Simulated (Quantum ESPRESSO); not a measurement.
# Magnetic state of MnSi (B20 Cr0Mn4Si4) from several starts, part 2 of 2

Aim: find out which collinear order of MnSi (B20 Cr0Mn4Si4) costs least.

Quantum ESPRESSO 7.5; PBE; plane waves with GBRV 1.5 PBE potentials, no spin-orbit coupling.

So far, absolute magnetization (μB): step 2 (run 1 (ferro ++++)) 4.70.

**3. Run 2 (antiferro +−+−)**

pw.in reads:

```
&CONTROL
  calculation = 'scf'
  prefix = 'pwscf'
  outdir = './tmp'
  pseudo_dir = './pseudo'
  disk_io = 'nowf'
/
&SYSTEM
  ibrav = 0
  celldm(1) = 8
  nat = 8
  ntyp = 3
  ecutwfc = 40
  ecutrho = 280
  nbnd = 50
  occupations = 'smearing'
  smearing = 'fd'
  degauss = 0.00367493
  nspin = 2
  starting_magnetization(1) = 0.1333
  starting_magnetization(2) = -0.1333
  starting_magnetization(3) = 0
/
&ELECTRONS
  conv_thr = 1.6d-08
  electron_maxstep = 150
  mixing_beta = 0.3
/
ATOMIC_SPECIES
Mn1    54.9380 mn_pbe_v1.5.uspp.F.UPF
Mn2    54.9380 mn_pbe_v1.5.uspp.F.UPF
Si     28.0850 si_pbe_v1.uspp.F.UPF
CELL_PARAMETERS alat
   1.0771438910367    0.0000000000000    0.0000000000000
   0.0000000000000    1.0771438910367    0.0000000000000
   0.0000000000000    0.0000000000000    1.0771438910367
ATOMIC_POSITIONS crystal
Mn1     0.1370000000    0.1370000000    0.1370000000
Mn2     0.3630000000    0.8630000000    0.6370000000
Mn1     0.8630000000    0.6370000000    0.3630000000
Mn2     0.6370000000    0.3630000000    0.8630000000
Si      0.8450000000    0.8450000000    0.8450000000
Si      0.6550000000    0.1550000000    0.3450000000
Si      0.1550000000    0.3450000000    0.6550000000
Si      0.3450000000    0.6550000000    0.1550000000
K_POINTS automatic
10 10 10 0 0 0
```

Command:

```
OMP_NUM_THREADS=1 mpirun -n 4 pw.x -nk 4 -in pw.in > pw.out
```

Log:

```text
[banner, memory and clock lines left out]
Program PWSCF v.7.5 starts

     Message from routine setup:
     using ibrav=0 with symmetry is DISCOURAGED, use correct ibrav instead

     bravais-lattice index     =            0
     lattice parameter (alat)  =       8.0000  a.u.
     unit-cell volume          =     639.8691 (a.u.)^3
     number of atoms/cell      =            8
     number of atomic types    =            3
     number of electrons       =        76.00
     number of Kohn-Sham states=           50
     kinetic-energy cutoff     =      40.0000  Ry
     charge density cutoff     =     280.0000  Ry
     scf convergence threshold =      1.6E-08
     mixing beta               =       0.3000
     number of iterations used =            8  plain     mixing
     Exchange-correlation= SLA  PW   PBE  PBE
                           (   1   4   3   4   0   0   0)

     celldm(1)=   8.000000  celldm(2)=   0.000000  celldm(3)=   0.000000
     celldm(4)=   0.000000  celldm(5)=   0.000000  celldm(6)=   0.000000

     crystal axes: (cart. coord. in units of alat)
               a(1) = (   1.077144   0.000000   0.000000 )
               a(2) = (   0.000000   1.077144   0.000000 )
               a(3) = (   0.000000   0.000000   1.077144 )

     reciprocal axes: (cart. coord. in units 2 pi/alat)
               b(1) = (  0.928381  0.000000  0.000000 )
               b(2) = (  0.000000  0.928381  0.000000 )
               b(3) = (  0.000000  0.000000  0.928381 )

     PseudoPot. # 1 for Mn read from file:
     mn_pbe_v1.5.uspp.F.UPF
     Pseudo is Ultrasoft + core correction, Zval = 15.0

     PseudoPot. # 2 for Mn read from file:
     mn_pbe_v1.5.uspp.F.UPF
     Pseudo is Ultrasoft + core correction, Zval = 15.0

     PseudoPot. # 3 for Si read from file:
     si_pbe_v1.uspp.F.UPF
     Pseudo is Ultrasoft + core correction, Zval =  4.0

     atomic species   valence    mass     pseudopotential
     Mn1              15.00    54.93800     Mn( 1.00)
     Mn2              15.00    54.93800     Mn( 1.00)
     Si                4.00    28.08500     Si( 1.00)

     Starting magnetic structure
     atomic species   magnetization
     Mn1             0.133
     Mn2            -0.133
     Si              0.000

      2 Sym. Ops. (no inversion) found ( 1 have fractional translation)

   Cartesian axes

     site n.     atom                  positions (alat units)
         1        Mn1    tau(   1) = (   0.1475687   0.1475687   0.1475687  )
         2        Mn2    tau(   2) = (   0.3910032   0.9295752   0.6861407  )
         3        Mn1    tau(   3) = (   0.9295752   0.6861407   0.3910032  )
         4        Mn2    tau(   4) = (   0.6861407   0.3910032   0.9295752  )
         5        Si     tau(   5) = (   0.9101866   0.9101866   0.9101866  )
         6        Si     tau(   6) = (   0.7055292   0.1669573   0.3716146  )
         7        Si     tau(   7) = (   0.1669573   0.3716146   0.7055292  )
         8        Si     tau(   8) = (   0.3716146   0.7055292   0.1669573  )

     number of k points=   312  Fermi-Dirac smearing, width (Ry)=  0.0037

     Number of k-points >= 100: set verbosity='high' to print them.

     Dense  grid:    50685 G-vectors     FFT dimensions: (  45,  48,  48)

     Smooth grid:    21879 G-vectors     FFT dimensions: (  36,  36,  36)

     Check: negative core charge=   -0.000039
     Generating pointlists ...
     new r_m :   0.2247 (alat units)  1.7978 (a.u.) for type    1
     new r_m :   0.2247 (alat units)  1.7978 (a.u.) for type    2
     new r_m :   0.2247 (alat units)  1.7978 (a.u.) for type    3

     Initial potential from superposition of free atoms

     starting charge      73.9970, renormalised to      76.0000
     Starting wfcs are   68 randomized atomic wfcs

     Self-consistent Calculation

     iteration #  1     ecut=    40.00 Ry     beta= 0.30
     Davidson diagonalization with overlap
     ethr =  1.00E-02,  avg # of iterations =  2.8

     total energy              =    -881.39305694 Ry
     estimated scf accuracy    <       7.35597202 Ry

     total magnetization       =     0.00 Bohr mag/cell
     absolute magnetization    =     4.55 Bohr mag/cell

     iteration #  2     ecut=    40.00 Ry     beta= 0.30
     Davidson diagonalization with overlap
     ethr =  9.68E-03,  avg # of iterations =  2.9

     total energy              =    -882.93597178 Ry
     estimated scf accuracy    <       3.85874265 Ry

     total magnetization       =     0.00 Bohr mag/cell
     absolute magnetization    =     6.00 Bohr mag/cell

     [... further iterations left out ...]

     iteration # 21     ecut=    40.00 Ry     beta= 0.30
     Davidson diagonalization with overlap
     ethr =  3.44E-11,  avg # of iterations =  2.3

     total energy              =    -883.47067773 Ry
     estimated scf accuracy    <       0.00000002 Ry

     total magnetization       =     0.01 Bohr mag/cell
     absolute magnetization    =     2.78 Bohr mag/cell

     iteration # 22     ecut=    40.00 Ry     beta= 0.30
     Davidson diagonalization with overlap
     ethr =  2.97E-11,  avg # of iterations =  3.9

     Magnetic moment per site  (integrated on atomic sphere of radius R)
     atom   1 (R=0.225)  charge= 12.9948  magn=  0.6144
     atom   2 (R=0.225)  charge= 12.9947  magn= -0.6119
     atom   3 (R=0.225)  charge= 12.9948  magn=  0.6144
     atom   4 (R=0.225)  charge= 12.9947  magn= -0.6119
     atom   5 (R=0.225)  charge=  1.7525  magn=  0.0010
     atom   6 (R=0.225)  charge=  1.7522  magn= -0.0011
     atom   7 (R=0.225)  charge=  1.7525  magn=  0.0010
     atom   8 (R=0.225)  charge=  1.7522  magn= -0.0011

     End of self-consistent calculation

     Number of k-points >= 100: set verbosity='high' to print the bands.

     the Fermi energy is    15.4065 ev

!    total energy              =    -883.47067781 Ry
     estimated scf accuracy    <       0.00000001 Ry
     smearing contrib. (-TS)   =      -0.00537301 Ry
     internal energy E=F+TS    =    -883.46530480 Ry

     The total energy is F=E-TS. E is the sum of the following terms:
     one-electron contribution =    -463.43995426 Ry
     hartree contribution      =     272.55302392 Ry
     xc contribution           =    -123.98067967 Ry
     ewald contribution        =    -568.59769478 Ry

     total magnetization       =     0.00 Bohr mag/cell
     absolute magnetization    =     2.78 Bohr mag/cell

     convergence has been achieved in  22 iterations
```

Elapsed: 9.5 min, on 4 MPI ranks of AMD EPYC 7B13 (Zen 3), shared host; peak memory 1.8 GiB; 38 min of CPU time.

Spin moment in the atom's sphere by atom:

| atom | spin moment in the atom's sphere (μB) |
| --- | --- |
| Mn1 | 0.614 |
| Mn2 | -0.612 |
| Mn3 | 0.614 |
| Mn4 | -0.612 |
| Si5 | 0.001 |
| Si6 | -0.001 |
| Si7 | 0.001 |
| Si8 | -0.001 |

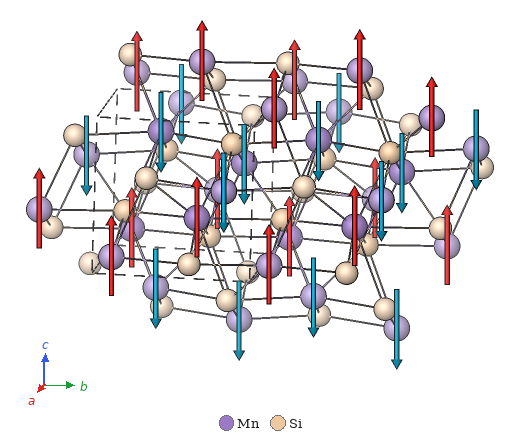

Spin moment in the atom's sphere as arrows, the longest 0.614 μB. Up and down stand for the sign. Arrows give size and sign along the axis of quantisation, drawn up and down the page. The two directions have two colours. 1×2×1 cells are drawn. Some periodic images of atoms are drawn too.

This step gave:

- smearing term TS: 0.07310 eV
- magnetization: 0.005 μB
- absolute magnetization: 2.785 μB
- final state: antiferromagnetic

**4. Run 3, typed as no spin polarisation**

pw.in reads:

```
&CONTROL
  calculation = 'scf'
  prefix = 'pwscf'
  outdir = './tmp'
  pseudo_dir = './pseudo'
  disk_io = 'nowf'
/
&SYSTEM
  ibrav = 0
  celldm(1) = 8
  nat = 8
  ntyp = 2
  ecutwfc = 40
  ecutrho = 280
  nbnd = 50
  occupations = 'smearing'
  smearing = 'fd'
  degauss = 0.00367493
/
&ELECTRONS
  conv_thr = 1.6d-08
  electron_maxstep = 150
  mixing_beta = 0.3
/
ATOMIC_SPECIES
Mn     54.9380 mn_pbe_v1.5.uspp.F.UPF
Si     28.0850 si_pbe_v1.uspp.F.UPF
CELL_PARAMETERS alat
   1.0771438910367    0.0000000000000    0.0000000000000
   0.0000000000000    1.0771438910367    0.0000000000000
   0.0000000000000    0.0000000000000    1.0771438910367
ATOMIC_POSITIONS crystal
Mn      0.1370000000    0.1370000000    0.1370000000
Mn      0.3630000000    0.8630000000    0.6370000000
Mn      0.8630000000    0.6370000000    0.3630000000
Mn      0.6370000000    0.3630000000    0.8630000000
Si      0.8450000000    0.8450000000    0.8450000000
Si      0.6550000000    0.1550000000    0.3450000000
Si      0.1550000000    0.3450000000    0.6550000000
Si      0.3450000000    0.6550000000    0.1550000000
K_POINTS automatic
10 10 10 0 0 0
```

Log:

```text
     [... lines left out ...]
Program PWSCF v.7.5 starts
     [... lines left out ...]
     number of atoms/cell      =            8
     [... lines left out ...]
     number of electrons       =        76.00
     number of Kohn-Sham states=           50
     kinetic-energy cutoff     =      40.0000  Ry
     charge density cutoff     =     280.0000  Ry
     scf convergence threshold =      1.6E-08
     [... lines left out ...]
     12 Sym. Ops. (no inversion) found ( 9 have fractional translation)
     [... lines left out ...]
     number of k points=    76  Fermi-Dirac smearing, width (Ry)=  0.0037
     [... lines left out ...]
     iteration # 10     ecut=    40.00 Ry     beta= 0.30
     [... lines left out ...]
     the Fermi energy is    15.3798 ev
!    total energy              =    -883.46855306 Ry
     estimated scf accuracy    <          5.0E-09 Ry
     smearing contrib. (-TS)   =      -0.00632080 Ry
     [... lines left out ...]
     convergence has been achieved in  10 iterations
```

Run time: 37 s. Hardware: 4 MPI ranks; peak memory 0.52 GiB; 2.4 min of CPU time.

This step gave:

```
smearing term TS : 0.08600 eV
final state      : non-magnetic (no spin polarisation)
```

**5. Energies of the orders**

An order is kept where moments of 0.15 μB or more survive with the typed signs; meshes match where a doubled cell samples the same k points as the first cell.

Orders:

| start | final state | typed order kept | energy over the lowest (meV a seeded atom) | largest site moment (μB) | net moment (μB a cell of the first run) | mesh matched | CPU time (s) |
| --- | --- | --- | --- | --- | --- | --- | --- |
| ferro ++++ | ferromagnetic | yes | 0 | 1.023 | 3.982 | yes | 482.3 |
| antiferro +-+- | antiferromagnetic | yes | 57.55 | 0.6144 | 0.00497 | yes | 2285 |
| no spin polarisation | non-magnetic | - | 64.78 | 0 | 0 | yes | 145.7 |

**6. Summary of results**

```json
{"lowest state found": "ferromagnetic (from ferro ++++)", "largest site moment": "1.02 μB", "next state with moments": "antiferromagnetic, 57.6 meV a seeded atom higher", "state without moments": "64.8 meV a seeded atom higher"}
```

This is the lowest of 3 collinear or spinless starts, no proof of the ground state.

[Logs and program files are shortened in this print: banners, set-up blocks, solver, clock and traceback lines can be left out without a mark of their own.]

[Logs are printed without paths, hosts, clocks, repeated set-up lines and the standing remarks that a program may print on its own settings, such as how far it seeks lower states.]

[Hosts, paths, dates, database ids (printed as entryN), source tags and the programs' standing remarks are cut or masked in the printed files.]

[Where a cell is said to come from a database of computed structures, the database is the Materials Project.]
